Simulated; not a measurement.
**VN/GaN/VN: conductance against the thickness of the layer**

Wanted: T(E), the conductance and its decay constant for VN/GaN/VN. Both electrodes are VN rock salt(001); the barrier is GaN rock salt(001) (non-polar). In the first transport cell, after relaxation, the nearest pair of electrode and barrier is N–Ga at 2.12 Å, along the normal, at the lower face and N–Ga at 2.12 Å, along the normal, at the upper one. All share a net of side 3.019 Å, which strains the lower electrode by +3.6 % and the barrier by +0.0 %, against typed lattice constants near PBE's. The first steps treat the bulk electrodes alone.

Program: an electronic-structure code. Level of theory: PBE DFT, plane waves, PAW files, in the first sound run; inputs show where later runs differ. Results are calculated unless marked as measured.

The structure was built from a prototype and need not be the compound's stable phase.

## Step 1: Set-up

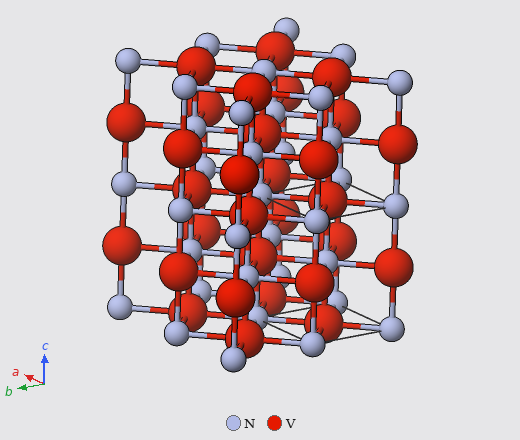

The cell as given, from a free direction (nitrogen light blue, vanadium red). 2×2×2 cells are drawn. Some periodic images of atoms are drawn too.

## Step 2: Layer spacing of the electrode

The electrode is held to the junction's net and relaxed along the normal; its spacing is used for the ideal lead layers.

Contents of input.yaml:

```yaml
crystal:
  lattice:
    - [3.019, 0.0, 0.0]
    - [0.0, 3.019, 0.0]
    - [0.0, 0.0, 4.0153424786]
  atoms:
    - { symbol: "N", position: [0.0, 0.0, 0.0] }
    - { symbol: V, position: [0.5, 0.5, 0.0] }
    - { symbol: "N", position: [0.5, 0.5, 0.5] }
    - { symbol: V, position: [0.0, 0.0, 0.5] }
kpoints:
  mp_grid: { grid: [12, 12, 8] }
scf:
  occupations: { method: fermi_dirac, width: 0.1 }
  max_iter: 150
hamiltonian:
  xc: pbe
relax:
  f_tol: 0.01
  max_steps: 40
  cell: { fix: [a, b, angles] }
```

Launch:

```console
$ dft run input.yaml --threads 4 --pin off --max-ram 10240MiB --backend cpu --events-out ev --progress --plain --runs-dir out
```

Numbers of over 12 decimals in the logs are rounded to 6 here.

What it wrote:

```text
Engine: dft, aarch64-unknown-linux-gnu
Pseudopotentials: kind: paw
Pseudopotential: N, paw, valence charge 5, recommended cutoff 420 eV (normal), N.paw
Pseudopotential: V, paw, valence charge 13, recommended cutoff 420 eV (normal), V.paw
Functional definition: PBE
  parameter kappa = 0.804
  parameter beta = 0.066725
  exchange = pbe_x(kappa = kappa, mu = beta*pi^2/3)
  correlation = pbe_c(beta = beta)
Crystal: 4 atoms, lattice volume = 36.597 Å³
Basis set: ecut = 420 eV, 709 PW (Γ), exchange–correlation on 48×48×54 points (8 copies of the dense FFT grid, shifted against one another)
Bands: 22, of which v1, the nominal top of the filled ones, is band 18 counted from 1 (17 counted from 0)
Symmetry: 32 space group operations
Space group: I4/mmm (ITA 139), of the structure as read, at distance tolerance 3.3e-5 Å
k-points: 140 of 1152
Non-local potential: N, projectors of the file, l = 0: 2, l = 1: 2, l = 2: 1
Non-local potential: V, projectors of the file, l = 0: 3, l = 1: 2, l = 2: 3, l = 3: 1
PAW form: soft (Blöchl's): semilocal exchange-correlation on the pseudo side does not see the compensation charge
PAW one-centre angular grid: N, 110 points (default); XC on 64 Gauss nodes
PAW one-centre angular grid: V, 590 points (default); XC on 64 Gauss nodes
Initial density: superposition of atomic densities (neutral atoms: chi_scale 0, normalization atom), corrected by the library's trained network
Initial wavefunctions: pseudopotential atomic-orbital guess
Functional: x = pbe(κ = 0.804, μ = 0.219515), c = pbe(β = 0.066725)
SCF iter   1: F=—  HF=-6596.580941 eV  |F-HF|=—  |Δ(HF+E_count)|=         —  Δρ=3.28e-3  dr2=7.85e-4  ethr=1.77e-3  ⟨swp⟩=4.0  Hψ=23091  notcnv=0
automatic band count: the SCF goes on with 26 bands, as 22 were too few: the levels above may hold too much charge
preconditioner: auto → Kerker (q_TF=auto, 2.721 Å⁻¹)  [metal: Δε(μ)=0.004 eV  Ē_g=8.547 eV  σ=0.100 eV  W_gap=0.01  n_scr=14 (ndim 8)  ℏωp=27.5 eV  f_vac=0.000  D(μ)=3.65/eV (n_scr^D=40)]
SCF iter   2: F=—  HF=-6596.581622 eV  |F-HF|=—  |Δ(HF+E_count)|=   6.81e-4  Δρ=1.79e-3  dr2=2.17e-4  ethr=2.18e-6  ⟨swp⟩=2.2  Hψ=6200  notcnv=0
SCF iter   3: F=—  HF=-6596.581948 eV  |F-HF|=—  |Δ(HF+E_count)|=   3.26e-4  Δρ=2.00e-4  dr2=4.39e-6  ethr=6.04e-7  ⟨swp⟩=2.4  Hψ=5081  notcnv=0
SCF iter   4: F=—  HF=-6596.581946 eV  |F-HF|=—  |Δ(HF+E_count)|=   1.43e-6  Δρ=5.27e-5  dr2=5.07e-7  ethr=1.22e-8  ⟨swp⟩=2.8  Hψ=6038  notcnv=0
iter 5 did not close the SCF: its close was put off for the readings that it lacked (scf_convergence_deferred on its scf_iter line)
SCF iter   5: F=-6596.581947 eV  HF=-6596.581947 eV  |F-HF|=3.18e-9  |Δ(HF+E_count)|=   2.49e-7  Δρ=8.21e-6  dr2=1.32e-8  ethr=1.41e-9  ⟨swp⟩=2.2  Hψ=4731  notcnv=0
SCF iter   6: F=-6596.581947 eV  HF=-6596.581947 eV  |F-HF|=1.36e-10  |Δ(HF+E_count)|=   5.61e-9  Δρ=2.11e-6  dr2=9.45e-10  ethr=3.66e-11  ⟨swp⟩=1.7  Hψ=9687  notcnv=0
SCF 1 converged in 6 iterations: F = -6596.581947 eV  dr2 = 9.45e-10
  greatest PAW one-centre occupation: 1.000 electrons in one spin orbital (limit 2), on the V atom at site 3 (counted from 0), in its partial waves of l = 0
relax step   1: F+E_penalty+E_count = -6596.58194665 eV  Δ(F+E_penalty+E_count) = +0.000e0 eV  max|allowed force component| = 1.456e-29 eV/Å  Δτ_max = 0.0000 Å  P = -10.860 GPa  Ω = 36.597 Å³  fix = [a, b, alpha, beta, gamma]  reactions: a -19.175, b -19.175 GPa  (6 SCF iters, dr2 threshold 1.00e-7 eV, accepted)
Crystal: 4 atoms, lattice volume = 36.739 Å³
Bands: 26, of which v1, the nominal top of the filled ones, is band 18 counted from 1 (17 counted from 0)
Initial density: handed on by an earlier stage of this run
Initial wavefunctions: those handed on with the density
iter 1 solved again at ethr=1.48e-6 eV; its pass at ethr=3.10e-3 eV (dr2=5.33e-4 eV) is discarded
SCF iter   1: F=—  HF=-6596.585385 eV  |F-HF|=—  |Δ(HF+E_count)|=         —  Δρ=1.38e-3  dr2=5.81e-4  ethr=1.48e-6  ⟨swp⟩=2.1  Hψ=15336  notcnv=0
preconditioner: auto → Kerker (q_TF=auto, 2.719 Å⁻¹)  [metal: Δε(μ)=0.001 eV  Ē_g=8.522 eV  σ=0.100 eV  W_gap=0.00  n_scr=14 (ndim 8)  ℏωp=27.4 eV  f_vac=0.000  D(μ)=3.64/eV (n_scr^D=40)]
SCF iter   2: F=—  HF=-6596.585293 eV  |F-HF|=—  |Δ(HF+E_count)|=   9.19e-5  Δρ=7.34e-4  dr2=1.70e-4  ethr=1.48e-6  ⟨swp⟩=1.0  Hψ=3640  notcnv=0
SCF iter   3: F=—  HF=-6596.585249 eV  |F-HF|=—  |Δ(HF+E_count)|=   4.38e-5  Δρ=9.57e-5  dr2=2.31e-6  ethr=4.72e-7  ⟨swp⟩=2.2  Hψ=4736  notcnv=0
iter 4 did not close the SCF: its close was put off for the readings that it lacked (scf_convergence_deferred on its scf_iter line)
SCF iter   4: F=-6596.585249 eV  HF=-6596.585249 eV  |F-HF|=8.03e-9  |Δ(HF+E_count)|=   4.58e-7  Δρ=2.82e-5  dr2=1.37e-7  ethr=6.41e-9  ⟨swp⟩=2.4  Hψ=5754  notcnv=0
iter 5 did not close the SCF: its close was put off for the readings that it lacked (scf_convergence_deferred on its scf_iter line)
SCF iter   5: F=-6596.585249 eV  HF=-6596.585249 eV  |F-HF|=7.84e-10  |Δ(HF+E_count)|=   4.65e-9  Δρ=5.93e-6  dr2=6.83e-9  ethr=3.81e-10  ⟨swp⟩=2.7  Hψ=5928  notcnv=0
SCF iter   6: F=-6596.585249 eV  HF=-6596.585249 eV  |F-HF|=6.46e-11  |Δ(HF+E_count)|=   2.13e-9  Δρ=1.12e-6  dr2=2.44e-10  ethr=1.90e-11  ⟨swp⟩=1.0  Hψ=9071  notcnv=0
SCF 2 converged in 6 iterations: F = -6596.585249 eV  dr2 = 2.44e-10
relax step   2: F+E_penalty+E_count = -6596.58524880 eV  Δ(F+E_penalty+E_count) = -3.302e-3 eV  max|allowed force component| = 1.558e-29 eV/Å  Δτ_max = 0.0000 Å  P = -12.175 GPa  Ω = 36.739 Å³  energy of the carried Pulay correction = -5.224e-4 eV  fix = [a, b, alpha, beta, gamma]  reactions: a -19.719, b -19.719 GPa  (6 SCF iters, dr2 threshold 4.00e-7 eV, accepted)
Crystal: 4 atoms, lattice volume = 36.883 Å³
iter 1 solved again at ethr=1.51e-6 eV; its pass at ethr=3.10e-3 eV (dr2=5.45e-4 eV) is discarded
SCF iter   1: F=—  HF=-6596.586211 eV  |F-HF|=—  |Δ(HF+E_count)|=         —  Δρ=1.39e-3  dr2=5.96e-4  ethr=1.51e-6  ⟨swp⟩=2.0  Hψ=15302  notcnv=0
preconditioner: auto → Kerker (q_TF=auto, 2.717 Å⁻¹)  [metal: Δε(μ)=0.004 eV  Ē_g=8.487 eV  σ=0.100 eV  W_gap=0.01  n_scr=14 (ndim 8)  ℏωp=27.3 eV  f_vac=0.000  D(μ)=3.63/eV (n_scr^D=40)]
SCF iter   2: F=—  HF=-6596.586117 eV  |F-HF|=—  |Δ(HF+E_count)|=   9.37e-5  Δρ=7.41e-4  dr2=1.75e-4  ethr=1.51e-6  ⟨swp⟩=1.0  Hψ=3640  notcnv=0
SCF iter   3: F=—  HF=-6596.586071 eV  |F-HF|=—  |Δ(HF+E_count)|=   4.61e-5  Δρ=9.55e-5  dr2=2.27e-6  ethr=4.86e-7  ⟨swp⟩=2.2  Hψ=4780  notcnv=0
iter 4 did not close the SCF: its close was put off for the readings that it lacked (scf_convergence_deferred on its scf_iter line)
SCF iter   4: F=-6596.586071 eV  HF=-6596.586071 eV  |F-HF|=1.14e-8  |Δ(HF+E_count)|=   4.25e-7  Δρ=2.77e-5  dr2=1.34e-7  ethr=6.30e-9  ⟨swp⟩=2.5  Hψ=5866  notcnv=0
iter 5 did not close the SCF: its close was put off for the readings that it lacked (scf_convergence_deferred on its scf_iter line)
SCF iter   5: F=-6596.586071 eV  HF=-6596.586071 eV  |F-HF|=8.48e-10  |Δ(HF+E_count)|=   2.66e-9  Δρ=5.89e-6  dr2=6.81e-9  ethr=3.72e-10  ⟨swp⟩=2.7  Hψ=5974  notcnv=0
SCF iter   6: F=-6596.586071 eV  HF=-6596.586071 eV  |F-HF|=6.46e-11  |Δ(HF+E_count)|=   2.19e-9  Δρ=1.11e-6  dr2=2.41e-10  ethr=1.89e-11  ⟨swp⟩=1.0  Hψ=9428  notcnv=0
SCF 3 converged in 6 iterations: F = -6596.586071 eV  dr2 = 2.41e-10
relax step   3: F+E_penalty+E_count = -6596.58607071 eV  Δ(F+E_penalty+E_count) = -8.219e-4 eV  max|allowed force component| = 8.579e-30 eV/Å  Δτ_max = 0.0000 Å  P = -13.465 GPa  Ω = 36.883 Å³  energy of the carried Pulay correction = -1.053e-3 eV  fix = [a, b, alpha, beta, gamma]  reactions: a -20.255, b -20.255 GPa  (6 SCF iters, dr2 threshold 4.00e-7 eV, accepted)
[...]
relax step   4: F+E_penalty+E_count = -6596.58605121 eV  Δ(F+E_penalty+E_count) = +1.950e-5 eV  max|allowed force component| = 4.043e-30 eV/Å  Δτ_max = 0.0000 Å  P = -13.517 GPa  Ω = 36.889 Å³  energy of the carried Pulay correction = -1.074e-3 eV  fix = [a, b, alpha, beta, gamma]  reactions: a -20.277, b -20.277 GPa  (6 SCF iters, dr2 threshold 3.27e-8 eV, accepted)
[...]
relax step   5: F+E_penalty+E_count = -6596.58718642 eV  Δ(F+E_penalty+E_count) = -1.135e-3 eV  max|allowed force component| = 2.100e-29 eV/Å  Δτ_max = 0.0000 Å  P = -13.473 GPa  Ω = 36.889 Å³  fix = [a, b, alpha, beta, gamma]  reactions: a -20.251, b -20.251 GPa  stress off target by 8.36e-2 GPa on what of the cell is left free  SCF on the basis re-selected at this cell (its energy is not comparable with the rows above)  (6 SCF iters)
[...]
relax step   6: F+E_penalty+E_count = -6596.58717145 eV  Δ(F+E_penalty+E_count) = +1.498e-5 eV  max|allowed force component| = 6.151e-30 eV/Å  Δτ_max = 0.0000 Å  P = -13.511 GPa  Ω = 36.893 Å³  energy of the carried Pulay correction = -1.613e-5 eV  fix = [a, b, alpha, beta, gamma]  reactions: a -20.267, b -20.267 GPa  (6 SCF iters, dr2 threshold 1.75e-8 eV, accepted)
iter 1 solved again at ethr=2.95e-9 eV; its pass at ethr=3.10e-3 eV (dr2=1.06e-6 eV) is discarded
SCF iter   1: F=—  HF=-6596.587292 eV  |F-HF|=—  |Δ(HF+E_count)|=         —  Δρ=1.34e-5  dr2=3.45e-8  ethr=2.95e-9  ⟨swp⟩=3.4  Hψ=22669  notcnv=0
SCF iter   2: F=—  HF=-6596.587190 eV  |F-HF|=—  |Δ(HF+E_count)|=   1.02e-4  Δρ=5.31e-6  dr2=5.27e-9  ethr=9.58e-11  ⟨swp⟩=2.4  Hψ=6605  notcnv=0
SCF iter   3: F=—  HF=-6596.587190 eV  |F-HF|=—  |Δ(HF+E_count)|=  1.99e-10  Δρ=3.69e-6  dr2=2.65e-9  ethr=1.46e-11  ⟨swp⟩=1.0  Hψ=3640  notcnv=0
SCF iter   4: F=—  HF=-6596.587190 eV  |F-HF|=—  |Δ(HF+E_count)|=  1.23e-10  Δρ=1.88e-6  dr2=7.38e-10  ethr=7.37e-12  ⟨swp⟩=1.0  Hψ=3640  notcnv=0
SCF iter   5: F=—  HF=-6596.587190 eV  |F-HF|=—  |Δ(HF+E_count)|=  1.73e-11  Δρ=7.32e-7  dr2=1.15e-10  ethr=2.05e-12  ⟨swp⟩=1.0  Hψ=3640  notcnv=0
SCF iter   6: F=—  HF=-6596.587190 eV  |F-HF|=—  |Δ(HF+E_count)|=  1.82e-12  Δρ=5.86e-7  dr2=6.96e-11  ethr=1.00e-12  ⟨swp⟩=3.0  Hψ=7955  notcnv=0
SCF iter   7: F=-6596.587190 eV  HF=-6596.587190 eV  |F-HF|=0.00e0  |Δ(HF+E_count)|=  5.46e-12  Δρ=3.53e-8  dr2=6.48e-14  ethr=1.00e-12  ⟨swp⟩=2.8  Hψ=10620  notcnv=0
SCF 7 converged in 7 iterations: F = -6596.587190 eV  dr2 = 6.48e-14
relax step   7: F+E_penalty+E_count = -6596.58719009 eV  Δ(F+E_penalty+E_count) = -1.864e-5 eV  max|allowed force component| = 1.213e-29 eV/Å  Δτ_max = 0.0000 Å  P = -13.511 GPa  Ω = 36.893 Å³  fix = [a, b, alpha, beta, gamma]  reactions: a -20.267, b -20.267 GPa  stress off target by 1.49e-3 GPa on what of the cell is left free  SCF on the basis re-selected at this cell (its energy is not comparable with the rows above)  (7 SCF iters)
basis re-selected at this cell: Δ(F+E_penalty+E_count) = -1.864e-5 eV, ΔP = +0.000 GPa vs the last step (what re-selecting the basis moved, of the pressure what is left beyond the Pulay correction that the steps carried, after the strain that the cell walked since its last selection, with what the two solves' SCF thresholds leave and, on support functions, any second-order correction that the steps lacked; it is no m [...]
SCF converged after 7 iterations
Free energy (F): -6596.587190 eV
Harris-Foulkes:  -6596.587190 eV  (|F-HF|=0.00e0)
Internal energy: -6596.466872 eV  (E = F + TS)
E sigma→0 (E₀):  -6596.527031 eV
Entropy (-TS):   -0.120318 eV (-30.079 meV/atom)
Fermi energy:    17.334140 eV
--- Per-component energies (eV) ---
  E_band       = -241.411429
  E_kinetic    = 933.228514
  E_local      = -2002.054815  (includes V_loc(G=0)·N_el)
  E_nonlocal   = -3.238283
  E_hartree    = 872.825861
  E_xc         = -381.667420
  E_vxc        = -484.507353  (∫ρ·V_xc dr)
  E_paw        = -2477.999936  (= ΣΔE_a)
  E_vpaw       = -430.491892  (= ΣTr[D̂ρ^β])
  E_aug_tail   = 0.000681  (compensation charges beyond the density's cutoff)
  E_ewald      = -3537.561473
  E_smearing   = -0.120318  (= −TS)
  E_closure    = -0.000000  (closes the sum)
  Σ components = -6596.587190   (vs F -6596.587190, Δ=0.00e0)
--- Forces (eV/Å), atoms counted from 1 ---
  atom   1  N     -0.00000000     0.00000000     0.00000000
  atom   2  V      0.00000000    -0.00000000     0.00000000
  atom   3  N      0.00000000    -0.00000000     0.00000000
  atom   4  V      0.00000000     0.00000000    -0.00000000
  max |Σ_I F_I| component: 2.09e-29 eV/Å
--- Stress (GPa, compression-positive) ---
      -20.266685      -0.000000       0.000000
       -0.000000     -20.266685       0.000000
        0.000000       0.000000       0.001492
  P = ⅓ Tr σ = -13.5106 GPa (-135.106 kbar)
--- Relaxed structure (5 steps of the walk, 5 accepted, 2 SCFs on fresh bases) ---
  F+E_penalty+E_count = -6596.58719009 eV   max|allowed force component| = 1.213e-29 eV/Å   (the final SCF, on the basis selected at the relaxed cell)
  cell:  # Å, volume = 36.8931 Å³
    - [3.019, 0, 0.0]
    - [0, 3.019, 0.0]
    - [0.0, 0.0, 4.047801]
  atoms:
    - { symbol: N, position: [0, 0, 0] }
    - { symbol: V, position: [0.5, 0.5, 0] }
    - { symbol: N, position: [0.5, 0.5, 0.5] }
    - { symbol: V, position: [0, 0, 0.5] }
```

The job ended after 10 s (4 threads of Arm Neoverse V2, shared host; peak memory 0.44 GiB).

This run has no spin polarisation, although V can carry a moment.

Relaxation path:

```csv
step,energy less that of the first step (eV),largest force component (eV/Å),pressure (GPa),volume (Å³)
1,0.0000,0.0000,-10.86,36.60
2,-0.0033,0.0000,-12.18,36.74
3,-0.0041,0.0000,-13.47,36.88
4,-0.0041,0.0000,-13.52,36.89
5*,-0.0052,0.0000,-13.47,36.89
6,-0.0052,0.0000,-13.51,36.89
7*,-0.0052,0.0000,-13.51,36.89
```

Relaxation steps marked * repeat the geometry before them on a plane-wave basis chosen anew for their cell, so energy and pressure can jump there.

The run keeps the 32 symmetry operations that it works with, so distortions that break them were not tested.

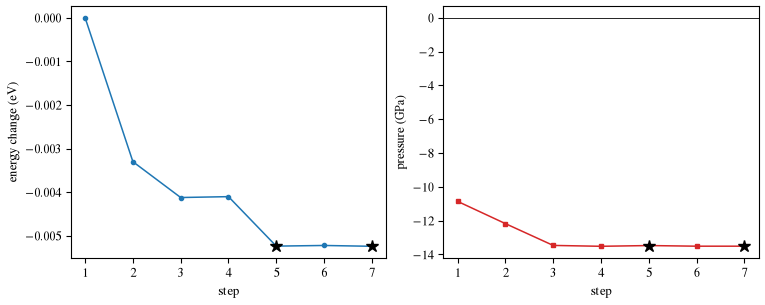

Energy and pressure along the relaxation. Stars mark steps on a basis chosen anew.

| conventional cell, symmetrised | before | after | change |
| --- | --- | --- | --- |
| a (Å) | 3.019 | 3.019 | +0.0 % |
| b (Å) | 3.019 | 3.019 | +0.0 % |
| c (Å) | 4.015 | 4.048 | +0.8 % |
| volume (Å³/atom) | 9.15 | 9.22 | +0.8 % |

Final coordinates:

```cif
data_structure
_symmetry_space_group_name_H-M 'P 1'
_symmetry_Int_Tables_number 1
_cell_length_a 3.0190
_cell_length_b 3.0190
_cell_length_c 4.0478
_cell_angle_alpha 90.000
_cell_angle_beta 90.000
_cell_angle_gamma 90.000
_cell_volume 36.89
loop_
_atom_site_label
_atom_site_type_symbol
_atom_site_fract_x
_atom_site_fract_y
_atom_site_fract_z
_atom_site_occupancy
N1 N 0.00000 0.00000 0.00000 1
V2 V 0.50000 0.50000 0.00000 1
N3 N 0.50000 0.50000 0.50000 1
V4 V 0.00000 0.00000 0.50000 1
```

This step gave:

* free energy: -6596.5872 eV
* Fermi energy: 17.33 eV
* pressure: -13.51 GPa

[end of part 1 of 6]

[Logs are printed without paths, hosts, clocks, repeated set-up lines and the standing remarks that a program may print on its own settings, such as how far it seeks lower states.]

[Hosts, paths, dates, database ids (printed as entryN), source tags and the programs' standing remarks are cut or masked in the printed files.]
